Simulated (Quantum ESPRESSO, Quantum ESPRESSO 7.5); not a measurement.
## Cu(100): thickness series by an ASE script

How thick must a slab of Cu(100) be?

Main program and level: Quantum ESPRESSO 7.5; plane-wave DFT, PBE, GBRV ultrasoft pseudopotentials.

## (1) The starting structure

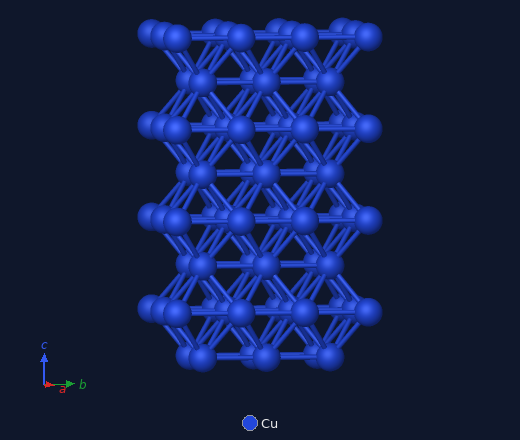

The starting structure, seen from the side, with the c axis up (copper blue). 2×3×1 cells are drawn. Some periodic images of atoms are drawn too.

The cell holds 8 atoms: 8 Cu. Its edges and angles: a = 2.553 Å, b = 2.553 Å, c = 27.635 Å, α = 90.0°, β = 90.0°, γ = 90.0°. It derives from Cu. Vacuum lies along c.

Structure file:

```xyz
8
Lattice="2.5527 0.0000 0.0000 0.0000 2.5527 0.0000 0.0000 0.0000 27.6350" Properties=species:S:1:pos:R:3
Cu    1.2763    1.2763    7.5000
Cu    0.0000    0.0000    9.3050
Cu    1.2763    1.2763   11.1100
Cu    0.0000    0.0000   12.9150
Cu    1.2763    1.2763   14.7200
Cu    0.0000    0.0000   16.5250
Cu    1.2763    1.2763   18.3300
Cu    0.0000    0.0000   20.1350
```

## (2) The script

ASE writes the inputs, starts pw.x and reads the results. Under ESM bc1 the zero of energy of a symmetric slab is the vacuum, so the work function is minus the Fermi level.

run.py reads:

```python
import json
import numpy as np
from ase.build import fcc100
from ase.calculators.espresso import Espresso, EspressoProfile

profile = EspressoProfile(command='mpirun -n 4 pw.x -nk 4', pseudo_dir='../pseudo')
pseudopotentials = {'Cu': 'cu_pbe_v1.2.uspp.F.UPF'}
system = {'ecutwfc': 40, 'ecutrho': 200, 'occupations': 'smearing', 'smearing': 'mv', 'degauss': 0.02}


def calculator(name, kpts, **extra):
    data = dict(control=dict(tprnfor=True, verbosity='high', disk_io='none'),
                system=system | extra,
                electrons=dict(conv_thr=1e-07, mixing_beta=0.4, mixing_mode='local-TF',
                               electron_maxstep=100))
    return Espresso(profile=profile, directory=name, pseudopotentials=pseudopotentials, kpts=kpts, input_data=data)


def centre(atoms):
    z = atoms.positions[:, 2]
    atoms.positions[:, 2] -= (z.max() + z.min()) / 2  # ESM wants the slab about z = 0
    return atoms


rows = []
for n in [3, 4, 5, 6, 7, 8]:
    slab = centre(fcc100('Cu', size=(1, 1, n), a=3.61, vacuum=7.5, periodic=True))
    slab.set_initial_magnetic_moments([0.0] * n)
    slab.calc = calculator(f'n{n}', (12, 12, 1), assume_isolated='esm', esm_bc='bc1')
    energy = slab.get_potential_energy()
    work = -slab.calc.get_fermi_level()
    force = slab.get_forces()[-1, 2]
    rows.append([n, energy, work, force])
    print(f'{n} layers: E = {energy:.5f} eV, work function {work:.3f} eV, force on the top atom {force:+.3f} eV/A')

n, energy = np.array(rows)[:, :2].T
slope, offset = np.polyfit(n[1:], energy[1:], 1)
area = np.linalg.norm(np.cross(*slab.cell[:2]))
gamma = offset / (2 * area) * 16.0218
print(f'bulk energy from the slope {slope:.5f} eV an atom; unrelaxed surface energy {gamma:.3f} J/m^2')
json.dump(dict(rows=rows, slope=slope, gamma=gamma), open('result.json', 'w'))
```

Launch:

```
$ OMP_NUM_THREADS=1 python run.py
```

The log of the run:

```text
3 layers: E = -16479.99467 eV, work function 4.616 eV, force on the top atom -0.077 eV/A
4 layers: E = -21973.71926 eV, work function 4.592 eV, force on the top atom -0.082 eV/A
5 layers: E = -27467.47034 eV, work function 4.522 eV, force on the top atom -0.095 eV/A
6 layers: E = -32961.20143 eV, work function 4.549 eV, force on the top atom -0.103 eV/A
7 layers: E = -38454.93947 eV, work function 4.511 eV, force on the top atom -0.092 eV/A
8 layers: E = -43948.65489 eV, work function 4.571 eV, force on the top atom -0.090 eV/A
bulk energy from the slope -5493.73404 eV an atom; unrelaxed surface energy 1.484 J/m^2
```

Wall time 12 min (4 MPI ranks of Arm Neoverse V1, shared host); peak memory 0.8 GiB.

The input that ASE wrote for the first run, and its log:

```
&CONTROL
   verbosity        = 'high'
   tprnfor          = .true.
   disk_io          = 'none'
   pseudo_dir       = '../pseudo'
/
&SYSTEM
   ecutwfc          = 40
   ecutrho          = 200
   occupations      = 'smearing'
   degauss          = 0.02
   smearing         = 'mv'
   assume_isolated  = 'esm'
   esm_bc           = 'bc1'
   ntyp             = 1
   nat              = 3
   ibrav            = 0
/
&ELECTRONS
   electron_maxstep = 100
   conv_thr         = 1e-07
   mixing_mode      = 'local-TF'
   mixing_beta      = 0.4
/
&IONS
/
&CELL
/
&FCP
/
&RISM
/
ATOMIC_SPECIES
Cu 63.546 cu_pbe_v1.2.uspp.F.UPF

K_POINTS automatic
12 12 1  0 0 0

CELL_PARAMETERS angstrom
2.55265548008344 0.00000000000000 0.00000000000000
0.00000000000000 2.55265548008344 0.00000000000000
0.00000000000000 0.00000000000000 18.61000000000000

ATOMIC_POSITIONS angstrom
Cu 0.0000000000 0.0000000000 -1.8050000000  
Cu 1.2763277400 1.2763277400 0.0000000000  
Cu 0.0000000000 0.0000000000 1.8050000000
```

```text
Program PWSCF v.7.5 starts
[citation notice left out]

     Parallel version (MPI & OpenMP), running on       4 processor cores
     Number of MPI processes:                 4
     Threads/MPI process:                     1

     MPI processes distributed on     1 nodes
[... 1 line left out ...]

Warning: card &CELL ignored
Warning: card &FCP ignored
Warning: card &RISM ignored

     Current dimensions of program PWSCF are:
     Max number of different atomic species (ntypx) = 10
     Max number of k-points (npk) =  40000
     Max angular momentum in pseudopotentials (lmaxx) =  4
     Message from routine setup:
     using ibrav=0 with symmetry is DISCOURAGED, use correct ibrav instead

     K-points division:     npool     =       4
     Subspace diagonalization in iterative solution of the eigenvalue problem:
     a serial algorithm will be used

     G-vector sticks info
     --------------------
     sticks:   dense  smooth     PW     G-vecs:    dense   smooth      PW
     Sum         373     293     97                39107    28009    5313

     Using Slab Decomposition

     bravais-lattice index     =            0
     lattice parameter (alat)  =       4.8238  a.u.
     unit-cell volume          =     818.3279 (a.u.)^3
     number of atoms/cell      =            3
     number of atomic types    =            1
     number of electrons       =        57.00
     number of Kohn-Sham states=           35
     kinetic-energy cutoff     =      40.0000  Ry
     charge density cutoff     =     200.0000  Ry
     scf convergence threshold =      1.0E-07
     mixing beta               =       0.4000
     number of iterations used =            8  local-TF  mixing
     Exchange-correlation= SLA  PW   PBE  PBE
                           (   1   4   3   4   0   0   0)

     Effective Screening Medium Method
     =================================
     Boundary Conditions: Vacuum-Slab-Vacuum
     total charge in unit cell        =   0.0000
     grid points for fit at edges     =        4

[... 10 lines left out ...]
     PseudoPot. # 1 for Cu read from file:
     ../pseudo/cu_pbe_v1.2.uspp.F.UPF
     Pseudo is Ultrasoft + core correction, Zval = 19.0
     Generated by new atomic code, or converted to UPF format
     Using radial grid of  867 points,  6 beta functions with:
                l(1) =   0
                l(2) =   0
                l(3) =   1
                l(4) =   1
                l(5) =   2
                l(6) =   2
     Q(r) pseudized with  8 coefficients,  rinner =    1.150   1.150   1.150
                                                       1.150   1.150

     atomic species   valence    mass     pseudopotential
     Cu               19.00    63.54600     Cu( 1.00)

     16 Sym. Ops., with inversion, found

                                    s                        frac. trans.

      isym =  1     identity

[... 541 lines left out ...]
     0.1820   0.8093   2.7697

     occupation numbers
     1.0000   1.0000   1.0000   1.0000   1.0000   1.0000   1.0000   1.0000
     1.0000   1.0000   1.0000   1.0000   1.0000   1.0000   1.0000   1.0000
     1.0000   1.0000   1.0000   1.0000   1.0000   1.0000   1.0000   1.0000
     1.0000   1.0000   1.0000   1.0000   1.0000   1.0000   0.0000   0.0000
     0.0000   0.0000   0.0000

[... 324 lines left out ...]

     the Fermi energy is    -4.6161 ev

!    total energy              =   -1211.25737340 Ry
     estimated scf accuracy    <       0.00000005 Ry
     smearing contrib. (-TS)   =      -0.00049654 Ry
     internal energy E=F+TS    =   -1211.25687686 Ry

     The total energy is F=E-TS. E is the sum of the following terms:
     one-electron contribution =    4922.85054936 Ry
     hartree contribution      =   -2469.81071646 Ry
     xc contribution           =    -116.32405324 Ry
     ewald contribution        =   -3547.97265651 Ry

     convergence has been achieved in  17 iterations

     negative rho (up, down):  6.520E-05 0.000E+00

     Forces acting on atoms (cartesian axes, Ry/au):

     atom    1 type  1   force =     0.00000000    0.00000000    0.00299122
     atom    2 type  1   force =     0.00000000    0.00000000    0.00000000
     atom    3 type  1   force =     0.00000000    0.00000000   -0.00299122
     The non-local contrib.  to forces
     atom    1 type  1   force =     0.00000000    0.00000000   -0.36863367
     atom    2 type  1   force =     0.00000000    0.00000000    0.00000000
     atom    3 type  1   force =     0.00000000    0.00000000    0.36863367
     The ionic contribution  to forces
     atom    1 type  1   force =    -0.00000000   -0.00000000 -382.33995166
     atom    2 type  1   force =     0.00000000    0.00000000   -0.00000000
     atom    3 type  1   force =    -0.00000000   -0.00000000  382.33995166
     The local contribution  to forces
     atom    1 type  1   force =     0.00000000    0.00000000  382.71094838
     atom    2 type  1   force =     0.00000005    0.00000005    0.00000107
     atom    3 type  1   force =    -0.00000000    0.00000000 -382.71094623
     The core correction contribution to forces
     atom    1 type  1   force =     0.00000000   -0.00000000    0.00034951
     atom    2 type  1   force =     0.00000000    0.00000000   -0.00000000
     atom    3 type  1   force =     0.00000000    0.00000000   -0.00034951
     The Hubbard contrib.    to forces
     atom    1 type  1   force =     0.00000000    0.00000000    0.00000000
     atom    2 type  1   force =     0.00000000    0.00000000    0.00000000
     atom    3 type  1   force =     0.00000000    0.00000000    0.00000000
     The SCF correction term to forces
     atom    1 type  1   force =     0.00000000    0.00000000    0.00028019
     atom    2 type  1   force =     0.00000000   -0.00000000    0.00000034
     atom    3 type  1   force =     0.00000000    0.00000000   -0.00027928

     Total force =     0.004230     Total SCF correction =     0.000396
     Message from routine punch:
     Nothing written, as per user request (disk_io='none')

[... 1 line left out ...]

[... 1 line left out ...]

[... 1 line left out ...]

[... 3 lines left out ...]

[... 1 line left out ...]

[... 2 lines left out ...]

[... 1 line left out ...]

[... 1 line left out ...]

=------------------------------------------------------------------------------=
   JOB DONE.
=------------------------------------------------------------------------------=
```

Read from the output:

```
surface energy                     : 1.484 J/m²
work function of the thickest slab : 4.571 eV
```

The work function by layers:

| layers | work function (eV) |
| --- | --- |
| 3.00 | 4.62 |
| 4.00 | 4.59 |
| 5.00 | 4.52 |
| 6.00 | 4.55 |
| 7.00 | 4.51 |
| 8.00 | 4.57 |

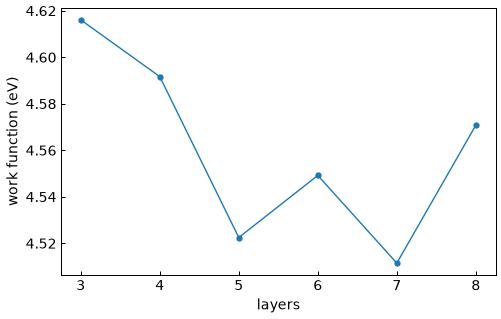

Work function, plotted against layers.

Force on the top atom along the normal against layers:

| layers | force on the top atom along the normal (eV/Å) |
| --- | --- |
| 3.00 | -0.0769 |
| 4.00 | -0.0815 |
| 5.00 | -0.0954 |
| 6.00 | -0.103 |
| 7.00 | -0.0915 |
| 8.00 | -0.0903 |

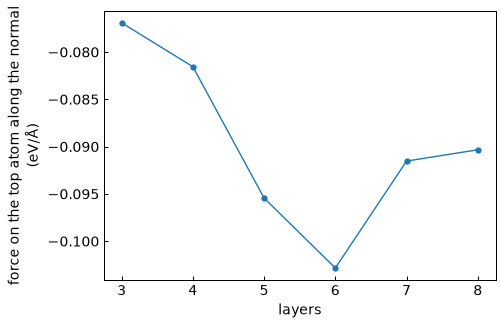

Force on the top atom along the normal against layers.

Table of energy less the bulk line's slope by layers:

| layers | energy less the bulk line's slope (meV) |
| --- | --- |
| 3.00 | 1207 |
| 4.00 | 1217 |
| 5.00 | 1200 |
| 6.00 | 1203 |
| 7.00 | 1199 |
| 8.00 | 1217 |

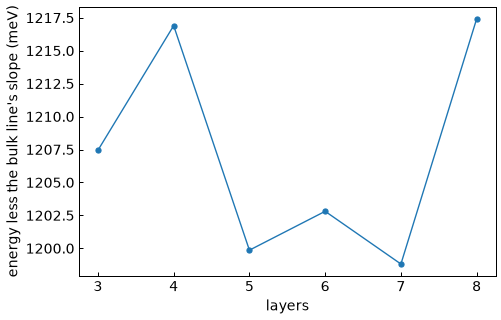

Energy less the bulk line's slope, plotted against layers.

## (3) The script: LDA, GBRV ultrasoft

Level of this step: plane-wave DFT, LDA, GBRV ultrasoft pseudopotentials (Quantum ESPRESSO 7.5).

run.py, as its differences from the input of step 2:

```diff
@@ -6,3 +6,3 @@
 profile = EspressoProfile(command='mpirun -n 4 pw.x -nk 4', pseudo_dir='../pseudo')
-pseudopotentials = {'Cu': 'cu_pbe_v1.2.uspp.F.UPF'}
+pseudopotentials = {'Cu': 'cu_lda_v1.2.uspp.F.UPF'}
 system = {'ecutwfc': 40, 'ecutrho': 200, 'occupations': 'smearing', 'smearing': 'mv', 'degauss': 0.02}
```

Launch:

```
$ OMP_NUM_THREADS=1 python run.py
```

The log of the run:

```text
3 layers: E = -16469.87620 eV, work function 4.980 eV, force on the top atom -0.642 eV/A
4 layers: E = -21960.38613 eV, work function 4.954 eV, force on the top atom -0.648 eV/A
5 layers: E = -27450.92047 eV, work function 4.887 eV, force on the top atom -0.684 eV/A
6 layers: E = -32941.43507 eV, work function 4.913 eV, force on the top atom -0.688 eV/A
7 layers: E = -38431.95594 eV, work function 4.877 eV, force on the top atom -0.677 eV/A
8 layers: E = -43922.45467 eV, work function 4.938 eV, force on the top atom -0.667 eV/A
bulk energy from the slope -5490.51725 eV an atom; unrelaxed surface energy 2.057 J/m^2
```

Elapsed: 11 min, on 4 MPI ranks; peak memory 0.8 GiB; 45 min of CPU time.

Numbers from this step:

| Quantity | Value |
| --- | --- |
| surface energy | 2.057 J/m² |
| work function of the thickest slab | 4.938 eV |

Work function against layers:

| layers | work function (eV) |
| --- | --- |
| 3.00 | 4.98 |
| 4.00 | 4.95 |
| 5.00 | 4.89 |
| 6.00 | 4.91 |
| 7.00 | 4.88 |
| 8.00 | 4.94 |

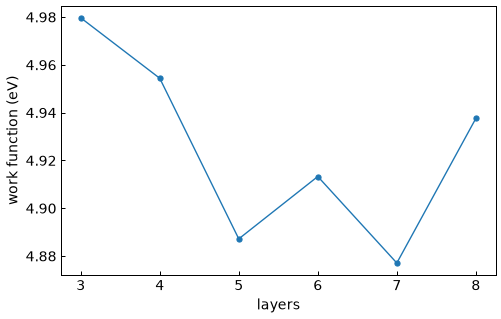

Work function, plotted against layers.

Table of force on the top atom along the normal by layers:

| layers | force on the top atom along the normal (eV/Å) |
| --- | --- |
| 3.00 | -0.642 |
| 4.00 | -0.648 |
| 5.00 | -0.684 |
| 6.00 | -0.688 |
| 7.00 | -0.677 |
| 8.00 | -0.667 |

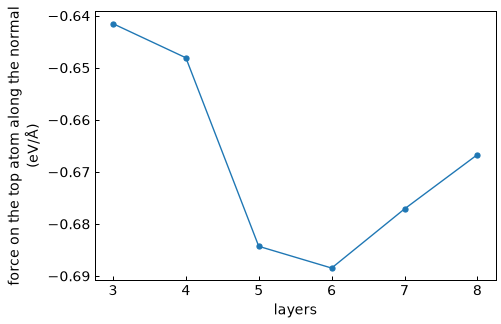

Force on the top atom along the normal against layers.

Energy less the bulk line's slope against layers:

| layers | energy less the bulk line's slope (meV) |
| --- | --- |
| 3.00 | 1676 |
| 4.00 | 1683 |
| 5.00 | 1666 |
| 6.00 | 1668 |
| 7.00 | 1665 |
| 8.00 | 1683 |

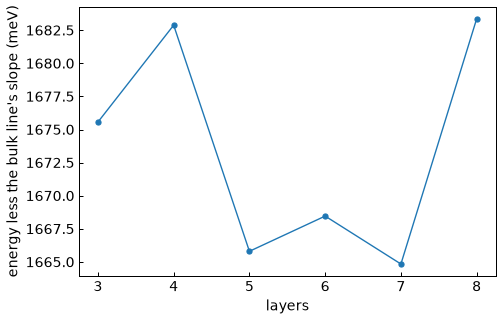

Energy less the bulk line's slope, plotted against layers.

## (4) By hand

γ = (E_N − N e_bulk)/(2A). The excess of the thickest slab is 1.217 eV and A = 6.516 Å²: 1.217/(2 × 6.516) × 16.02 = 1.50 J/m² (1 eV/Å² = 16.02 J/m²); the fit's intercept gives 1.48.

## (5) Outcome

```yaml
work_function_of_the_thickest_slab_pbe_gbrv_ultrasoft: 4.57 eV
unrelaxed_surface_energy_pbe_gbrv_ultrasoft: 1.48 J/m²
work_function_of_the_thickest_slab_lda_gbrv_ultrasoft: 4.94 eV
unrelaxed_surface_energy_lda_gbrv_ultrasoft: 2.06 J/m²
```

**Reading.** The thickest slab gives a work function of 4.57 eV and the series an unrelaxed surface energy of 1.48 J/m² (PBE, GBRV ultrasoft). The work function swings by 0.10 eV over 3 to 8 layers and by 0.06 eV over the last step; confined states crossing the Fermi level and the finite mesh both contribute. So 8 layers don't yet hold the work function to 0.05 eV on this mesh. The force on the top atom of the thickest slab points inwards (0.09 eV/Å). The slabs are cut from the bulk at the tabulated lattice constant and not relaxed; the surface energy comes from a straight line through the energies of all but the thinnest slab.

[Logs are printed without paths, hosts, clocks, repeated set-up lines and the standing remarks that a program may print on its own settings, such as how far it seeks lower states.]

[Hosts, paths, dates, database ids (printed as entryN), source tags and the programs' standing remarks are cut or masked in the printed files.]

[Maps of the electrostatic potential energy from the unnamed code leave out the sawtooth potential of an applied field or a dipole correction, so their vacuum need not be flat; planar profiles and work functions include it.]
